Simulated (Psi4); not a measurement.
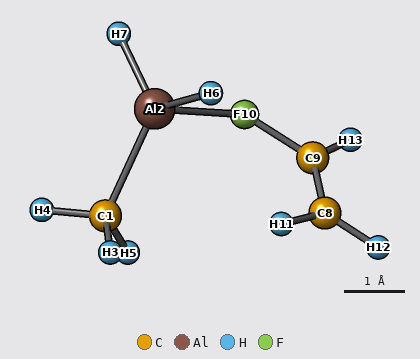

Figure 1. The input geometry (ball-and-stick view, seen at a tilt; atoms are numbered from 1 in the order of the input). Sticks mark near contacts.

Interaction calculation of C₃H₈AlF (part 1 of 2)

C₃H₈AlF, computed with SAPT0/heavy-aug-cc-pVDZ, RHF (Psi4 1.11).

The geometry comes from this level: GFN2-xTB.

**The input (c3h8alf.inp)**
```
memory 1600 MB

molecule molecule1 {
  0 1
  C     -1.294530     1.309540    -0.655050
  Al     0.439290     1.431160     0.342780
  H     -2.159250     1.155370     0.004090
  H     -1.495900     2.255200    -1.174560
  H     -1.365110     0.532230    -1.427950
  H      0.491460     0.977460     1.845830
  H      1.585960     2.382340    -0.110780
  --
  0 1
  C      0.068820    -1.945570     0.512870
  C      1.155990    -1.542300    -0.096580
  F      1.381190    -0.204680    -0.276920
  H     -0.644840    -1.224380     0.879510
  H     -0.121820    -2.991500     0.665080
  H      1.958740    -2.134860    -0.508310
  symmetry c1
  no_reorient
  no_com
}

set {
  basis    heavy-aug-cc-pVDZ
  scf_type df
}

energy("sapt0")
```

Machine: 1 thread of AMD EPYC (Zen 3), 24 GiB of memory available, shared host.

Launched with:
```bash
psi4 -i c3h8alf.inp -o c3h8alf.out -n 1
```

**What the program printed**
```
Psi4 1.11 release

   => Loading Basis Set <=

    Name: HEAVY-AUG-CC-PVDZ
    Role: ORBITAL
    Keyword: BASIS

   => Loading Basis Set <=

    Name: HEAVY-AUG-CC-PVDZ
    Role: ORBITAL
    Keyword: BASIS

  //>>>>>>>>>>>>>>>>>>>>>>>>>>>>>>>>>>>//
  //              Dimer HF             //
  //<<<<<<<<<<<<<<<<<<<<<<<<<<<<<<<<<<<//

   => Loading Basis Set <=

    Name: HEAVY-AUG-CC-PVDZ
    Role: ORBITAL
    Keyword: BASIS

         ---------------------------------------------------------
                                   SCF
                              RHF Reference
                        1 Threads,   1525 MiB Core
         ---------------------------------------------------------

  ==> Geometry <==

    Molecular point group: c1
    Full point group: C1

    Geometry (in Angstrom), charge = 0, multiplicity = 1:

       Center              X                  Y                   Z               Mass
    ------------   -----------------  -----------------  -----------------  -----------------
         C           -1.294530000000     1.309540000000    -0.655050000000    12.000000000000
         AL           0.439290000000     1.431160000000     0.342780000000    26.981538530000
         H           -2.159250000000     1.155370000000     0.004090000000     1.007825032230
         H           -1.495900000000     2.255200000000    -1.174560000000     1.007825032230
         H           -1.365110000000     0.532230000000    -1.427950000000     1.007825032230
         H            0.491460000000     0.977460000000     1.845830000000     1.007825032230
         H            1.585960000000     2.382340000000    -0.110780000000     1.007825032230
         C            0.068820000000    -1.945570000000     0.512870000000    12.000000000000
         C            1.155990000000    -1.542300000000    -0.096580000000    12.000000000000
         F            1.381190000000    -0.204680000000    -0.276920000000    18.998403162730
         H           -0.644840000000    -1.224380000000     0.879510000000     1.007825032230
         H           -0.121820000000    -2.991500000000     0.665080000000     1.007825032230
         H            1.958740000000    -2.134860000000    -0.508310000000     1.007825032230

  Running in c1 symmetry.

  Rotational constants: A =      0.16824  B =      0.07874  C =      0.06152 [cm^-1]
  Rotational constants: A =   5043.76801  B =   2360.62393  C =   1844.30200 [MHz]
  Nuclear repulsion =  219.198695039127671

  Charge       = 0
  Multiplicity = 1
  Electrons    = 48
  Nalpha       = 24
  Nbeta        = 24

  ==> Algorithm <==

  SCF Algorithm Type is DF.
  DIIS enabled.
  MOM disabled.
  Fractional occupation disabled.
  Guess Type is SAD.
  Energy threshold   = 1.00e-08
  Density threshold  = 1.00e-08
  Integral threshold = 1.00e-12

  ==> Primary Basis <==

  Basis Set: HEAVY-AUG-CC-PVDZ
    Blend: HEAVY-AUG-CC-PVDZ
    Number of shells: 71
    Number of basis functions: 159
    Number of Cartesian functions: 169
    Spherical Harmonics?: true
    Max angular momentum: 2

   => Loading Basis Set <=

    Name: (HEAVY-AUG-CC-PVDZ AUX)
    Role: JKFIT
    Keyword: DF_BASIS_SCF

  ==> Integral Setup <==

  DFHelper Memory: AOs need 0.130 GiB; user supplied 1.118 GiB.
  SCF_SUBTYPE=INCORE selected. In-core MEM_DF algorithm will be used.
  Using in-core AOs.

  ==> MemDFJK: Density-Fitted J/K Matrices <==

    J tasked:                   Yes
    K tasked:                   Yes
    wK tasked:                   No
    Memory [MiB]:              1144
    Algorithm:                 Core
    Schwarz Cutoff:           1E-12
    Mask sparsity (%):       0.4588
    Fitting Condition:        1E-10

   => Auxiliary Basis Set <=

  Basis Set: (HEAVY-AUG-CC-PVDZ AUX)
    Blend: HEAVY-AUG-CC-PVDZ-JKFIT
    Number of shells: 224
    Number of basis functions: 656
    Number of Cartesian functions: 754
    Spherical Harmonics?: true
    Max angular momentum: 3

  Minimum eigenvalue in the overlap matrix is 1.3965307145E-04.
  Reciprocal condition number of the overlap matrix is 1.5666115383E-05.
    Using symmetric orthogonalization.

  ==> Pre-Iterations <==

  SCF Guess: Superposition of Atomic Densities via on-the-fly atomic UHF (no occupation information).

   -------------------------
    Irrep   Nso     Nmo
   -------------------------
     A        159     159
   -------------------------
    Total     159     159
   -------------------------

  ==> Iterations <==

                           Total Energy        Delta E     RMS |[F,P]|

   @DF-RHF iter SAD:  -458.36355846270430   -4.58364e+02   0.00000e+00
   @DF-RHF iter   1:  -459.42945753709955   -1.06590e+00   3.23805e-03 DIIS/ADIIS
   @DF-RHF iter   2:  -459.56007982269290   -1.30622e-01   1.42530e-03 DIIS/ADIIS
   @DF-RHF iter   3:  -459.58724312805873   -2.71633e-02   2.46886e-04 DIIS/ADIIS
   @DF-RHF iter   4:  -459.58900455307713   -1.76143e-03   8.42433e-05 DIIS
   @DF-RHF iter   5:  -459.58913518683573   -1.30634e-04   2.26385e-05 DIIS
   @DF-RHF iter   6:  -459.58915360547161   -1.84186e-05   9.69712e-06 DIIS
   @DF-RHF iter   7:  -459.58915625768617   -2.65221e-06   3.01143e-06 DIIS
   @DF-RHF iter   8:  -459.58915659247111   -3.34785e-07   1.18305e-06 DIIS
   @DF-RHF iter   9:  -459.58915663072406   -3.82529e-08   3.09284e-07 DIIS
   @DF-RHF iter  10:  -459.58915663304805   -2.32399e-09   8.42064e-08 DIIS
   @DF-RHF iter  11:  -459.58915663325303   -2.04977e-10   1.85989e-08 DIIS
   @DF-RHF iter  12:  -459.58915663326951   -1.64846e-11   4.10961e-09 DIIS
  Energy and wave function converged.

  ==> Post-Iterations <==

    Orbital Energies [Eh]
    ---------------------

    Doubly Occupied:

       1A    -58.441816     2A    -26.395484     3A    -11.371223
       4A    -11.278916     5A    -11.182545     6A     -4.856726
       7A     -3.172301     8A     -3.169749     9A     -3.169180
      10A     -1.707817    11A     -1.100589    12A     -0.911398
      13A     -0.895661    14A     -0.798747    15A     -0.766325
      16A     -0.745212    17A     -0.642490    18A     -0.606410
      19A     -0.521526    20A     -0.516369    21A     -0.503175
      22A     -0.427791    23A     -0.393248    24A     -0.387480

    Virtual:

      25A      0.034364    26A      0.038711    27A      0.043219
      28A      0.052516    29A      0.071063    30A      0.083095
      31A      0.087820    32A      0.111199    33A      0.114453
      34A      0.117103    35A      0.131210    36A      0.133312
      37A      0.143027    38A      0.149959    39A      0.157015
      40A      0.164809    41A      0.186685    42A      0.199140
      43A      0.207726    44A      0.216065    45A      0.225032
      46A      0.226186    47A      0.245872    48A      0.262334
      49A      0.274632    50A      0.294990    51A      0.302384
      52A      0.315880    53A      0.330159    54A      0.340403
      55A      0.354633    56A      0.375598    57A      0.395324
      58A      0.408223    59A      0.410713    60A      0.423883
      61A      0.434269    62A      0.448979    63A      0.457122
      64A      0.461369    65A      0.466726    66A      0.498604
      67A      0.503816    68A      0.508591    69A      0.535265
      70A      0.558024    71A      0.563047    72A      0.571898
      73A      0.605669    74A      0.612422    75A      0.654301
      76A      0.654759    77A      0.658924    78A      0.686073
      79A      0.703958    80A      0.710632    81A      0.718970
      82A      0.726153    83A      0.758022    84A      0.780583
      85A      0.824177    86A      0.845077    87A      0.914557
      88A      0.956456    89A      0.972095    90A      0.994431
      91A      0.997268    92A      1.018291    93A      1.045606
      94A      1.066147    95A      1.122464    96A      1.125516
      97A      1.246820    98A      1.258339    99A      1.289424
     100A      1.326278   101A      1.339154   102A      1.364089
     103A      1.404753   104A      1.433455   105A      1.457320
     106A      1.473773   107A      1.512385   108A      1.525700
     109A      1.547369   110A      1.584898   111A      1.632690
     112A      1.646537   113A      1.676371   114A      1.709444
     115A      1.728360   116A      1.747200   117A      1.754915
     118A      1.786294   119A      1.821028   120A      1.829558
     121A      1.851528   122A      1.902407   123A      1.911600
     124A      1.946685   125A      1.955076   126A      1.957733
     127A      1.976410   128A      1.997781   129A      2.009892
     130A      2.023358   131A      2.029492   132A      2.084571
     133A      2.117300   134A      2.140352   135A      2.212219
     136A      2.259441   137A      2.304829   138A      2.353337
     139A      2.390992   140A      2.399255   141A      2.428579
     142A      2.496528   143A      2.540952   144A      2.544434
     145A      2.587644   146A      2.680191   147A      2.814297
     148A      2.831508   149A      2.861351   150A      2.883808
     151A      2.914496   152A      3.169010   153A      3.428515
     154A      3.631154   155A      4.922209   156A      4.948626
     157A      4.999865   158A      5.107340   159A      5.175112

    Final Occupation by Irrep:
              A
    DOCC [    24 ]
    NA   [    24 ]
    NB   [    24 ]

  @DF-RHF Final Energy:  -459.58915663326951

   => Energetics <=

    Nuclear Repulsion Energy =            219.1986950391276707
    One-Electron Energy =               -1069.6513503467015198
    Two-Electron Energy =                 390.8634986743043669
    Total Energy =                       -459.5891566332695106

Computation Completed

Properties will be evaluated at   0.000000,   0.000000,   0.000000 [a0]

Properties computed using the SCF density matrix

 Multipole Moments:

 ------------------------------------------------------------------------------------
     Multipole            Electronic (a.u.)      Nuclear  (a.u.)        Total (a.u.)
 ------------------------------------------------------------------------------------

 L = 1.  Multiply by 2.5417464519 to convert [e a0] to [Debye]
 Dipole X            :        -30.1572165           30.1834616            0.0262451
 Dipole Y            :        -10.4456453            8.7774755           -1.6681698
 Dipole Z            :         -1.5855210            1.3307640           -0.2547570
 Magnitude           :                                                    1.6877146

 ------------------------------------------------------------------------------------

	total time  =          3 seconds =       0.05 minutes

  //>>>>>>>>>>>>>>>>>>>>>>>>>>>>>>>>>>>//
  //            Monomer A HF           //
  //<<<<<<<<<<<<<<<<<<<<<<<<<<<<<<<<<<<//

  ==> Geometry <==

    Molecular point group: c1
    Full point group: C1

    Geometry (in Angstrom), charge = 0, multiplicity = 1:

       Center              X                  Y                   Z               Mass
    ------------   -----------------  -----------------  -----------------  -----------------
         C           -1.294530000000     1.309540000000    -0.655050000000    12.000000000000
         AL           0.439290000000     1.431160000000     0.342780000000    26.981538530000
         H           -2.159250000000     1.155370000000     0.004090000000     1.007825032230
         H           -1.495900000000     2.255200000000    -1.174560000000     1.007825032230
         H           -1.365110000000     0.532230000000    -1.427950000000     1.007825032230
         H            0.491460000000     0.977460000000     1.845830000000     1.007825032230
         H            1.585960000000     2.382340000000    -0.110780000000     1.007825032230
      Gh(C)           0.068820000000    -1.945570000000     0.512870000000    12.000000000000
      Gh(C)           1.155990000000    -1.542300000000    -0.096580000000    12.000000000000
      Gh(F)           1.381190000000    -0.204680000000    -0.276920000000    18.998403162730
      Gh(H)          -0.644840000000    -1.224380000000     0.879510000000     1.007825032230
      Gh(H)          -0.121820000000    -2.991500000000     0.665080000000     1.007825032230
      Gh(H)           1.958740000000    -2.134860000000    -0.508310000000     1.007825032230

  Running in c1 symmetry.

  Rotational constants: A =      0.16824  B =      0.07874  C =      0.06152 [cm^-1]
  Rotational constants: A =   5043.76801  B =   2360.62393  C =   1844.30200 [MHz]
  Nuclear repulsion =   49.926193786343482

  Charge       = 0
  Multiplicity = 1
  Electrons    = 24
  Nalpha       = 12
  Nbeta        = 12

  ==> Iterations <==

                           Total Energy        Delta E     RMS |[F,P]|

   @DF-RHF iter SAD:  -281.81294611381907   -2.81813e+02   0.00000e+00
   @DF-RHF iter   1:  -282.59023206293125   -7.77286e-01   2.41134e-03 DIIS/ADIIS
   @DF-RHF iter   2:  -282.65939741746394   -6.91654e-02   1.10654e-03 DIIS/ADIIS
   @DF-RHF iter   3:  -282.67664001391336   -1.72426e-02   1.48986e-04 DIIS/ADIIS
   @DF-RHF iter   4:  -282.67744076502237   -8.00751e-04   2.59411e-05 DIIS
   @DF-RHF iter   5:  -282.67746601843214   -2.52534e-05   5.06690e-06 DIIS
   @DF-RHF iter   6:  -282.67746713512292   -1.11669e-06   1.00828e-06 DIIS
   @DF-RHF iter   7:  -282.67746718911491   -5.39920e-08   2.12923e-07 DIIS
   @DF-RHF iter   8:  -282.67746719191217   -2.79726e-09   4.97295e-08 DIIS
   @DF-RHF iter   9:  -282.67746719209055   -1.78375e-10   1.08290e-08 DIIS
   @DF-RHF iter  10:  -282.67746719209850   -7.95808e-12   2.16777e-09 DIIS
  Energy and wave function converged.

  ==> Post-Iterations <==

    Final Occupation by Irrep:
              A
    DOCC [    12 ]
    NA   [    12 ]
    NB   [    12 ]

  @DF-RHF Final Energy:  -282.67746719209850

   => Energetics <=

    Nuclear Repulsion Energy =             49.9261937863434824
    One-Electron Energy =                -490.1581292537604782
    Two-Electron Energy =                 157.5544682753184702
    Total Energy =                       -282.6774671920985043

Computation Completed

Properties will be evaluated at   0.000000,   0.000000,   0.000000 [a0]

Properties computed using the SCF density matrix

 Multipole Moments:
```

Cost: the Psi4 run behind this (13 atoms in its input) took 15 s of wall time on one thread of AMD EPYC 7B13 (Zen 3). The machine was shared with other jobs, which can slow a run.
